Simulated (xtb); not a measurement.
Energy and gradient calculation, with input and output: C2H6BClGe

- system: C2H6BClGe, multiplicity 3
- method: GFN1-xTB (xtb 6.7.1)

The geometry is that of the parent species in another charge or spin state. The geometry comes from this level: GFN2-xTB.

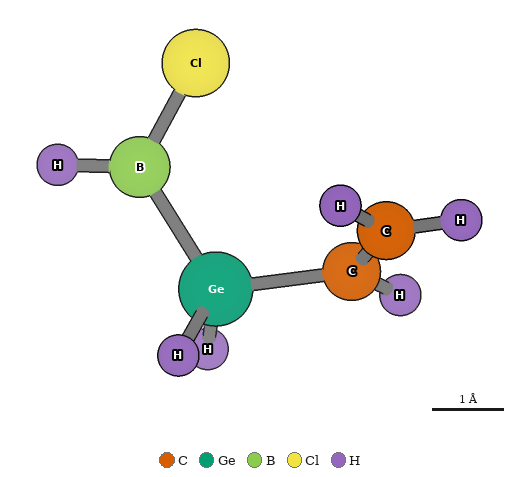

Fig. 1: The input geometry (ball-and-stick view, seen at a tilt). Sticks mark near contacts. Bond lengths as drawn: B–Cl 1.68 Å, B–Ge 2.03 Å, B–H 1.17 Å, C–C 1.32 Å, C–Ge 1.96 Å, C–H 1.08 Å and Ge–H 1.51 Å.

### Key numbers

| quantity | value |
| --- | --- |
| outcome | converged |
| electrons treated | 28 |
| total energy | −14.633399 hartree |
| dispersion energy | −0.004288 hartree |
| basis functions | 44 |
| largest force | 3.075 eV/Å |
| dipole moment | 1.00 D |
| hardware | 1 thread of Intel Xeon (Sapphire Rapids), 16 GiB of memory available, shared host |
| peak memory | 0.07 GiB |

### Input file (coord)
```
$coord
     -0.215258702856      3.685873011560      0.170604474531  c
      1.384885790432      1.921322345430     -0.590992948215  c
      1.235918680028     -1.599407500100      0.538326281122  ge
     -2.017698377785     -3.425638826938     -0.340585339441  b
     -4.298862371866     -1.846167937453     -1.880334185786  cl
     -1.693648141935      3.278240189217      1.516713084886  h
     -0.134397321983      5.612278720265     -0.497961731100  h
      2.830639659338      2.420115556024     -1.950461922271  h
      3.566612395835     -2.872648271089     -0.486509990785  h
      1.749867494142     -1.630417905805      3.338125610106  h
     -2.408059103349     -5.543568278373      0.183057769692  h
$end
```

Launched with:
```bash
xtb --json -c 0 --uhf 2 --grad --gfn 1 -P 1 -- coord > run.log
```

### What the program printed
```
* xtb version 6.7.1
   ID    Z sym.   atoms
    1    6 c      1, 2
    2   32 ge     3
    3    5 b      4
    4   17 cl     5
    5    1 h      6-11

           -------------------------------------------------
          |                Calculation Setup                |
           -------------------------------------------------

          program call               : xtb --json -c 0 --uhf 2 --grad --gfn 1 -P 1 -- coord
          coordinate file            : coord
          omp threads                :                     1

           -------------------------------------------------
          |                 G F N 1 - x T B                 |
           -------------------------------------------------

      * Hamiltonian:
        H0-scaling (s, p, d)           1.850000    2.250000    2.000000
        zeta-weighting                 0.000000
      * Dispersion:
        s8                             2.400000
        a1                             0.630000
        a2                             5.000000
        s9                             0.000000
      * Repulsion:
        kExp                           1.500000
        rExp                           1.000000
      * Coulomb:
        alpha                          2.000000
        third order                    atomic
        anisotropic                    false
      * Halogen bond correction:
        rad-scale                      1.300000
        damping                        0.440000

          ...................................................
          :                      SETUP                      :
          :.................................................:
          :  # basis functions                  44          :
          :  # atomic orbitals                  42          :
          :  # shells                           24          :
          :  # electrons                        28          :
          :  # halogen bonds                     0          :
          :  max. iterations                   250          :
          :  Hamiltonian                  GFN1-xTB          :
          :  restarted?                      false          :
          :  GBSA solvation                  false          :
          :  PC potential                    false          :
          :  electronic temp.          300.0000000     K    :
          :  accuracy                    1.0000000          :
          :  -> integral cutoff          0.2500000E+02      :
          :  -> integral neglect         0.1000000E-07      :
          :  -> SCF convergence          0.1000000E-05 Eh   :
          :  -> wf. convergence          0.2000000E-04 e    :
          :  Broyden damping             0.4000000          :
          :  net charge                          0          :
          :  unpaired electrons                  2          :
          ...................................................

 iter      E             dE          RMSdq      gap      omega  full diag
   1    -14.7650951 -0.147651E+02  0.770E+00    0.76       0.0  T
   2    -14.7908639 -0.257688E-01  0.454E+00    0.54       1.0  T
   3    -14.7432191  0.476448E-01  0.161E+00    1.07       1.0  T
   4    -14.7964747 -0.532556E-01  0.358E-01    0.83       1.0  T
   5    -14.7978122 -0.133748E-02  0.203E-01    0.58       1.0  T
   6    -14.7987991 -0.986949E-03  0.346E-02    0.68       1.0  T
   7    -14.7987962  0.286979E-05  0.216E-02    0.67       1.4  T
   8    -14.7988022 -0.595944E-05  0.551E-03    0.67       5.5  T
   9    -14.7988025 -0.289012E-06  0.118E-03    0.67      25.6  T
  10    -14.7988025 -0.164825E-07  0.359E-04    0.67      84.0  T
  11    -14.7988025 -0.117852E-08  0.904E-05    0.67     333.6  T
  12    -14.7988025  0.166596E-09  0.123E-04    0.67     245.1  T

   *** convergence criteria satisfied after 12 iterations ***

         #    Occupation            Energy/Eh            Energy/eV
      -------------------------------------------------------------
         1        2.0000           -0.9229637             -25.1151
       ...           ...                  ...                  ...
         9        2.0000           -0.4959092             -13.4944
        10        2.0000           -0.4795099             -13.0481
        11        2.0000           -0.4677368             -12.7278
        12        2.0000           -0.4577093             -12.4549
        13        2.0000           -0.4453521             -12.1186
        14        1.0000           -0.4100955             -11.1593
        15        1.0000           -0.2871567              -7.8139 (HOMO)
        16        0.0000           -0.2623698              -7.1394 (LUMO)
        17                         -0.1829426              -4.9781
        18                         -0.1668244              -4.5395
        19                         -0.1394810              -3.7955
        20                         -0.1236760              -3.3654
       ...                                ...                  ...
        42                          0.6344231              17.2635
      -------------------------------------------------------------
                  HL-Gap            0.0247869 Eh            0.6745 eV
             Fermi-level           -0.3512435 Eh           -9.5578 eV

 transition dipole moment (au) for excitation:          14          15
     X       Y       Z
  -0.1715  -0.0090   0.3097  total (au/Debye):    0.354   0.900
 dE (eV)             :    3.345
 oscillator strength :  0.14539E-01

 SCC (total)                   0 d,  0 h,  0 min,  0.013 sec
 SCC setup                      ...        0 min,  0.000 sec (  0.559%)
 Dispersion                     ...        0 min,  0.000 sec (  0.261%)
 classical contributions        ...        0 min,  0.000 sec (  0.106%)
 integral evaluation            ...        0 min,  0.002 sec ( 18.094%)
 iterations                     ...        0 min,  0.003 sec ( 23.771%)
 molecular gradient             ...        0 min,  0.005 sec ( 34.119%)
 printout                       ...        0 min,  0.003 sec ( 22.924%)

         :::::::::::::::::::::::::::::::::::::::::::::::::::::
         ::                     SUMMARY                     ::
         :::::::::::::::::::::::::::::::::::::::::::::::::::::
         :: total energy             -14.633399240135 Eh    ::
         :: gradient norm              0.075796080008 Eh/a0 ::
         :: HOMO-LUMO gap              0.674486438877 eV    ::
         ::.................................................::
         :: SCC energy               -14.798802512670 Eh    ::
         :: -> electrostatic           0.010088634590 Eh    ::
         :: repulsion energy           0.169691204186 Eh    ::
         :: dispersion energy         -0.004287931651 Eh    ::
         :: halogen bond corr.         0.000000000000 Eh    ::
         :: add. restraining           0.000000000000 Eh    ::
         :: total charge               0.000000000000 e     ::
         :::::::::::::::::::::::::::::::::::::::::::::::::::::

           -------------------------------------------------
          |                Property Printout                |
           -------------------------------------------------

    * Orbital Energies and Occupations

         #    Occupation            Energy/Eh            Energy/eV
      -------------------------------------------------------------
         1        2.0000           -0.9229637             -25.1151
       ...           ...                  ...                  ...
         3        2.0000           -0.6269645             -17.0606
         4        2.0000           -0.5919868             -16.1088
         5        2.0000           -0.5727087             -15.5842
         6        2.0000           -0.5508892             -14.9905
         7        2.0000           -0.5119603             -13.9311
         8        2.0000           -0.5093588             -13.8604
         9        2.0000           -0.4959092             -13.4944
        10        2.0000           -0.4795099             -13.0481
        11        2.0000           -0.4677368             -12.7278
        12        2.0000           -0.4577093             -12.4549
        13        2.0000           -0.4453521             -12.1186
        14        1.0000           -0.4100955             -11.1593
        15        1.0000           -0.2871567              -7.8139 (HOMO)
        16        0.0000           -0.2623698              -7.1394 (LUMO)
        17                         -0.1829426              -4.9781
        18                         -0.1668244              -4.5395
        19                         -0.1394810              -3.7955
        20                         -0.1236760              -3.3654
        21                         -0.1161237              -3.1599
        22                         -0.1014101              -2.7595
        23                         -0.0986583              -2.6846
        24                         -0.0709297              -1.9301
        25                         -0.0601645              -1.6372
        26                         -0.0579181              -1.5760
       ...                                ...                  ...
        42                          0.6344231              17.2635
      -------------------------------------------------------------
                  HL-Gap            0.0247869 Eh            0.6745 eV
             Fermi-level           -0.3512435 Eh           -9.5578 eV

  Mulliken/CM5 charges         n(s)   n(p)   n(d)
     1c    -0.03443 -0.13554   1.058  2.977  0.000
     2c    -0.08313 -0.12927   1.119  2.964  0.000
     3ge    0.10872  0.01006   1.377  2.039  0.474
     4b     0.07398 -0.17090   0.966  1.960  0.000
     5cl   -0.05623  0.02861   1.916  5.129  0.012
     6h     0.03346  0.08817   0.967  0.000  0.000
     7h     0.03705  0.09002   0.963  0.000  0.000
     8h     0.04285  0.09959   0.957  0.000  0.000
     9h    -0.05888  0.00653   1.059  0.000  0.000
    10h    -0.05817  0.00739   1.058  0.000  0.000
    11h    -0.00521  0.10533   1.005  0.000  0.000

Wiberg/Mayer (AO) data.
largest (>0.10) Wiberg bond orders for each atom

 ---------------------------------------------------------------------------
     #   Z sym  total        # sym  WBO       # sym  WBO       # sym  WBO
 ---------------------------------------------------------------------------
     1   6 c    3.994 --     2 c    1.908     6 h    0.973     7 h    0.969
     2   6 c    3.969 --     1 c    1.908     3 ge   0.966     8 h    0.954
     3  32 ge   4.156 --     4 b    0.999     2 c    0.966     9 h    0.904
                            10 h    0.896     5 cl   0.165
     4   5 b    3.184 --     5 cl   1.217     3 ge   0.999    11 h    0.854
     5  17 cl   1.486 --     4 b    1.217     3 ge   0.165
     6   1 h    1.007 --     1 c    0.973
     7   1 h    1.007 --     1 c    0.969
     8   1 h    1.004 --     2 c    0.954
     9   1 h    0.997 --     3 ge   0.904
    10   1 h    0.997 --     3 ge   0.896
    11   1 h    0.991 --     4 b    0.854
 ---------------------------------------------------------------------------

Topologies differ in total number of bonds
Writing topology from bond orders to xtbtopo.mol

 dipole moment from electron density (au)
     X       Y       Z
   0.1541   0.3608  -0.0063  total (Debye):    0.997

           -------------------------------------------------
          | TOTAL ENERGY              -14.633399240135 Eh   |
          | GRADIENT NORM               0.075796080008 Eh/α |
          | HOMO-LUMO GAP               0.674486438877 eV   |
           -------------------------------------------------

------------------------------------------------------------------------
------------------------------------------------------------------------
 total:
 *  cpu-time:     0 d,  0 h,  0 min,  0.020 sec
 * ratio c/w:     0.999 speedup
 SCF:
 *  cpu-time:     0 d,  0 h,  0 min,  0.013 sec
 * ratio c/w:     0.998 speedup
```

### Standard error
```
normal termination of xtb
```

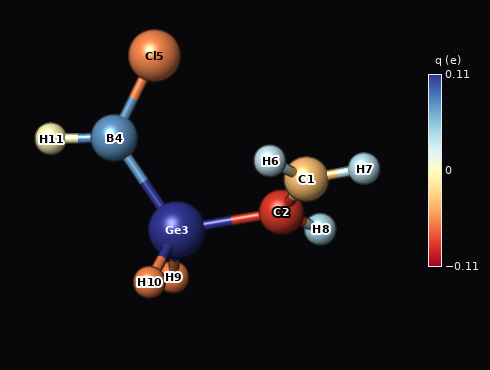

Fig. 2: Mulliken charges, as the colour of each atom (ball-and-stick view, seen at a tilt; atoms are numbered from 1 in the order of the input). By element: C −0.08 to −0.03, Ge +0.11, B +0.07, Cl −0.06 and H −0.06 to +0.04 e.
